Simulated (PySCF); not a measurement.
# CH₆BrN: interaction-energy calculation

System: CH₆BrN, SMILES CBr.N.
Method: wB97M-D3(BJ)/def2-TZVPD interaction energy, counterpoise and uncorrected, gas phase (PySCF 2.14.0).

The geometry comes from this level: PBE0-D3(BJ)/def2-SVPD.

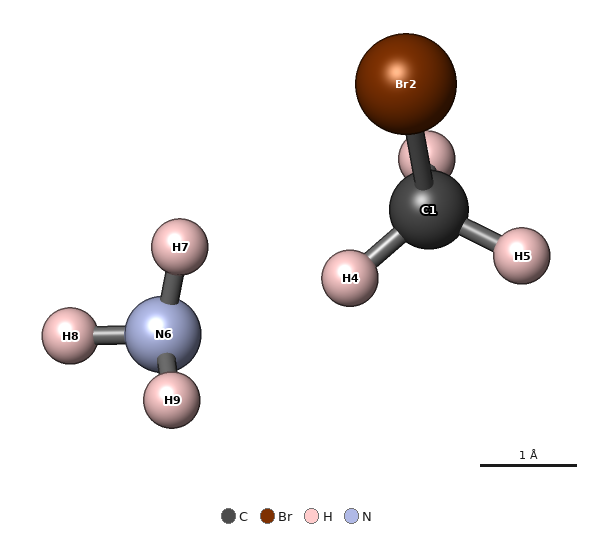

**Figure 1.** The structure as given in the input (ball-and-stick view, seen at a tilt; atoms are numbered from 1 in the order of the input). Bond lengths as drawn: Br–C 1.94 Å, C–H 1.09 to 1.10 Å and H–N 1.02 Å.

Input:
```
{"job": {"kind": "inter", "xc": "wB97M-D3(BJ)", "basis": "def2-TZVPD", "pairs": false}, "charge": 0, "multiplicity": 1, "parts": [{"atoms": "0-4", "charge": 0, "multiplicity": 1}, {"atoms": "5-8", "charge": 0, "multiplicity": 1}]}
C     -0.374918    -0.143729     0.007808
Br     1.452206     0.126687    -0.580661
H     -0.716214    -1.105504    -0.387911
H     -0.966564     0.689430    -0.389339
H     -0.377035    -0.151688     1.102460
N     -0.869917     2.717572    -1.668844
H      0.068441     2.374245    -1.859101
H     -1.309028     2.919789    -2.562010
H     -0.771825     3.598061    -1.172473
```

The first line tells a small driver script what to run in PySCF; the rest is the geometry in Å.

Command:
```bash
OMP_NUM_THREADS=1 python <driver script> task.json out
```

Log:
```
part 1, own basis, geometry of the cluster
coarse grid: 19928 points
cycle   1  E = -2614.0708869670  dE = -1.064e+00  |g| = 2.937e-01  |ddm| = 1.619e+00
cycle   2  E = -2614.0808226058  dE = -9.936e-03  |g| = 2.036e-01  |ddm| = 4.369e-01
cycle   3  E = -2614.0892145861  dE = -8.392e-03  |g| = 3.491e-02  |ddm| = 1.601e-01
cycle   4  E = -2614.0894806768  dE = -2.661e-04  |g| = 1.141e-02  |ddm| = 3.208e-02
cycle   5  E = -2614.0895177171  dE = -3.704e-05  |g| = 2.523e-03  |ddm| = 1.590e-02
cycle   6  E = -2614.0895206111  dE = -2.894e-06  |g| = 8.858e-04  |ddm| = 5.738e-03
final grid: 40400 points
cycle   7  E = -2614.0894980411  dE = -2.687e-07  |g| = 6.794e-04  |ddm| = 3.653e-03
cycle   8  E = -2614.0894980878  dE = -4.675e-08  |g| = 5.497e-04  |ddm| = 9.943e-04
cycle   9  E = -2614.0894981145  dE = -2.668e-08  |g| = 4.729e-05  |ddm| = 3.236e-04
cycle  10  E = -2614.0894981167  dE = -2.171e-09  |g| = 2.837e-05  |ddm| = 1.375e-04
cycle  11  E = -2614.0894981169  dE = -2.779e-10  |g| = 5.537e-06  |ddm| = 4.331e-05
converged SCF energy = -2614.0894981169

part 2, own basis, geometry of the cluster
coarse grid: 12536 points
cycle   1  E = -56.5694494845  dE = -1.305e-01  |g| = 3.020e-01  |ddm| = 1.089e+00
cycle   2  E = -56.5779536024  dE = -8.504e-03  |g| = 2.715e-01  |ddm| = 2.670e-01
cycle   3  E = -56.5918575927  dE = -1.390e-02  |g| = 2.115e-02  |ddm| = 1.113e-01
cycle   4  E = -56.5919628649  dE = -1.053e-04  |g| = 5.191e-03  |ddm| = 1.725e-02
cycle   5  E = -56.5919740245  dE = -1.116e-05  |g| = 7.382e-04  |ddm| = 8.715e-03
cycle   6  E = -56.5919744456  dE = -4.211e-07  |g| = 1.114e-04  |ddm| = 3.189e-03
final grid: 27112 points
cycle   7  E = -56.5919660815  dE = -1.730e-08  |g| = 6.317e-05  |ddm| = 9.383e-04
cycle   8  E = -56.5919660837  dE = -2.148e-09  |g| = 4.977e-05  |ddm| = 2.920e-04
cycle   9  E = -56.5919660843  dE = -6.190e-10  |g| = 1.271e-05  |ddm| = 5.785e-05
converged SCF energy = -56.5919660843

part 1, own basis, relaxed alone
coarse grid: 19928 points
cycle   1  E = -2614.0714289710  dE = -1.058e+00  |g| = 2.925e-01  |ddm| = 1.626e+00
cycle   2  E = -2614.0812454498  dE = -9.816e-03  |g| = 2.011e-01  |ddm| = 4.320e-01
cycle   3  E = -2614.0892987693  dE = -8.053e-03  |g| = 3.424e-02  |ddm| = 1.569e-01
cycle   4  E = -2614.0895595685  dE = -2.608e-04  |g| = 1.134e-02  |ddm| = 3.157e-02
cycle   5  E = -2614.0895959355  dE = -3.637e-05  |g| = 2.497e-03  |ddm| = 1.556e-02
cycle   6  E = -2614.0895987495  dE = -2.814e-06  |g| = 8.763e-04  |ddm| = 5.629e-03
final grid: 40400 points
cycle   7  E = -2614.0895741162  dE = -2.647e-07  |g| = 6.666e-04  |ddm| = 2.739e-03
cycle   8  E = -2614.0895741623  dE = -4.602e-08  |g| = 5.387e-04  |ddm| = 9.129e-04
cycle   9  E = -2614.0895741881  dE = -2.580e-08  |g| = 4.695e-05  |ddm| = 3.187e-04
cycle  10  E = -2614.0895741902  dE = -2.141e-09  |g| = 2.777e-05  |ddm| = 1.307e-04
cycle  11  E = -2614.0895741905  dE = -2.719e-10  |g| = 5.558e-06  |ddm| = 4.182e-05
converged SCF energy = -2614.0895741905

part 2, own basis, relaxed alone
coarse grid: 12536 points
cycle   1  E = -56.5694045858  dE = -1.294e-01  |g| = 3.023e-01  |ddm| = 1.089e+00
cycle   2  E = -56.5779581358  dE = -8.554e-03  |g| = 2.716e-01  |ddm| = 2.675e-01
cycle   3  E = -56.5918798213  dE = -1.392e-02  |g| = 2.124e-02  |ddm| = 1.115e-01
cycle   4  E = -56.5919854056  dE = -1.056e-04  |g| = 5.194e-03  |ddm| = 1.727e-02
cycle   5  E = -56.5919965418  dE = -1.114e-05  |g| = 7.323e-04  |ddm| = 8.712e-03
cycle   6  E = -56.5919969569  dE = -4.151e-07  |g| = 1.111e-04  |ddm| = 3.175e-03
final grid: 27112 points
cycle   7  E = -56.5919844393  dE = -1.728e-08  |g| = 6.610e-05  |ddm| = 8.609e-04
cycle   8  E = -56.5919844414  dE = -2.181e-09  |g| = 5.369e-05  |ddm| = 2.758e-04
cycle   9  E = -56.5919844421  dE = -6.948e-10  |g| = 1.255e-05  |ddm| = 5.537e-05
converged SCF energy = -56.5919844421

cluster
final grid: 67512 points
cycle   1  E = -2670.6848605167  dE = -2.511e-03  |g| = 1.883e-02  |ddm| = 6.082e-01
cycle   2  E = -2670.6850421999  dE = -1.817e-04  |g| = 1.145e-02  |ddm| = 9.809e-02
cycle   3  E = -2670.6850787348  dE = -3.653e-05  |g| = 4.495e-03  |ddm| = 1.771e-02
cycle   4  E = -2670.6850882491  dE = -9.514e-06  |g| = 7.180e-04  |ddm| = 1.297e-02
cycle   5  E = -2670.6850885393  dE = -2.902e-07  |g| = 2.532e-04  |ddm| = 1.643e-03
cycle   6  E = -2670.6850885724  dE = -3.310e-08  |g| = 9.271e-05  |ddm| = 9.419e-04
cycle   7  E = -2670.6850885766  dE = -4.151e-09  |g| = 2.649e-05  |ddm| = 3.565e-04
cycle   8  E = -2670.6850885769  dE = -3.693e-10  |g| = 1.043e-05  |ddm| = 1.101e-04
converged SCF energy = -2670.6850885769

part 1 in the basis of the cluster
final grid: 67512 points
cycle   1  E = -2614.0895582153  dE = -6.098e-05  |g| = 1.065e-03  |ddm| = 3.210e-01
cycle   2  E = -2614.0895588628  dE = -6.475e-07  |g| = 1.819e-04  |ddm| = 4.098e-02
cycle   3  E = -2614.0895588833  dE = -2.044e-08  |g| = 7.159e-05  |ddm| = 6.568e-03
cycle   4  E = -2614.0895588837  dE = -4.534e-10  |g| = 1.204e-05  |ddm| = 2.632e-04
converged SCF energy = -2614.0895588837

part 2 in the basis of the cluster
final grid: 67512 points
cycle   1  E = -56.5921560792  dE = -1.917e-04  |g| = 3.162e-03  |ddm| = 5.248e-01
cycle   2  E = -56.5921651151  dE = -9.036e-06  |g| = 8.006e-04  |ddm| = 9.784e-02
cycle   3  E = -56.5921657228  dE = -6.077e-07  |g| = 5.214e-04  |ddm| = 2.573e-02
cycle   4  E = -56.5921657809  dE = -5.814e-08  |g| = 4.956e-05  |ddm| = 1.689e-03
cycle   5  E = -56.5921657835  dE = -2.604e-09  |g| = 7.971e-06  |ddm| = 6.478e-04
cycle   6  E = -56.5921657836  dE = -5.410e-11  |g| = 2.122e-06  |ddm| = 4.256e-05
converged SCF energy = -56.5921657836

Interaction energy (kcal/mol)
  counterpoise       -3.318
  uncorrected        -3.483
  dispersion part    -1.207
  deformation         0.059
  binding            -3.260

Decomposition of the uncorrected value (kcal/mol)
  electrostatic      -5.272
  Pauli               4.715
  orbital            -1.719
  dispersion         -1.207

Charge of each part in the cluster: -0.005 0.005
```

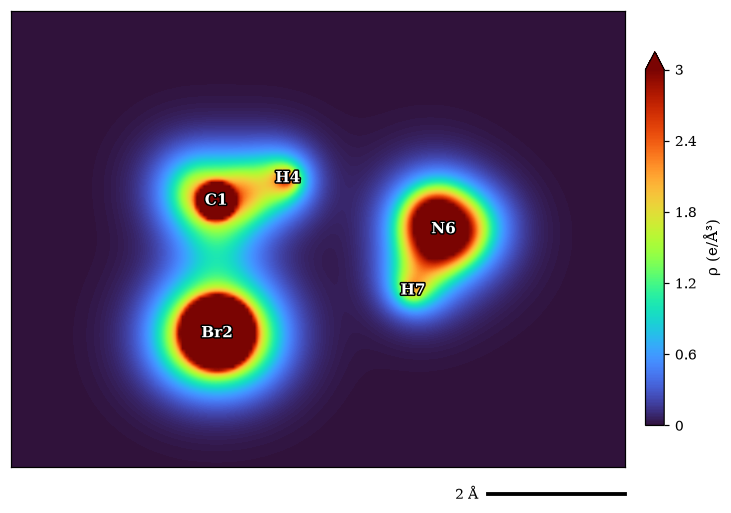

**Figure 2.** Total electron density on the plane of atoms Br2, C1 and H4. C–Br (1.94 Å): ρ at the midpoint is about 1.1 e/Å³. N–H (1.02 Å): ρ is about 2.9 e/Å³ halfway, with its minimum of 2.3 e/Å³ about 0.8 Å from N.

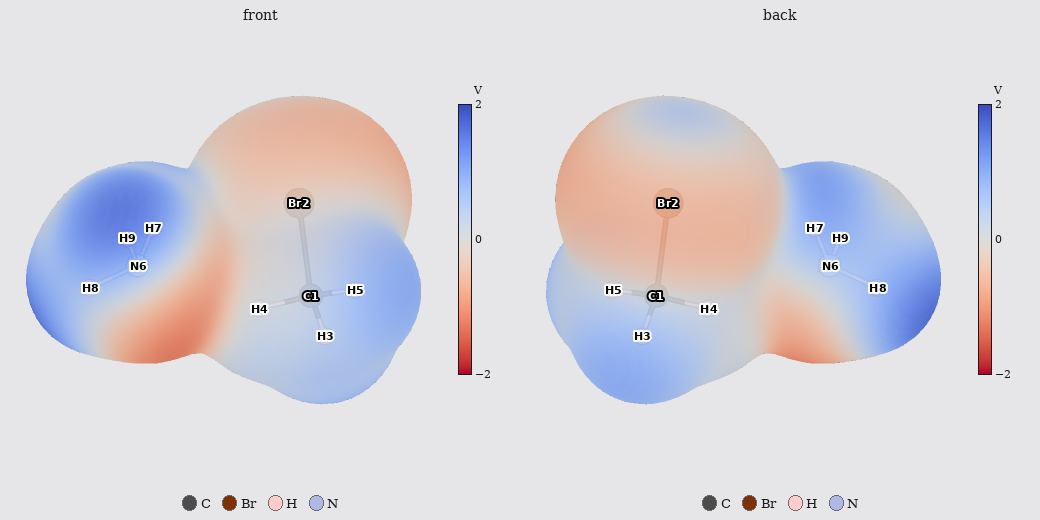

**Figure 3.** The electrostatic potential painted on the density surface at 0.002 e/bohr³, seen at a tilt and from behind; red is negative and blue positive.

Summary:

| quantity | value |
| --- | --- |
| outcome | converged |
| total energy | −2670.692256 hartree |
| interaction energy, counterpoise-corrected | −3.32 kcal/mol |
| HOMO | −10.11 eV |
| LUMO | 0.93 eV |
| dipole moment | 1.53 D |
| hardware | 1 CPU thread, shared host |
| wall time | 36 s |
| peak memory | 0.58 GiB |

Hardware: one thread of Arm Neoverse V1. The machine was shared with other jobs.
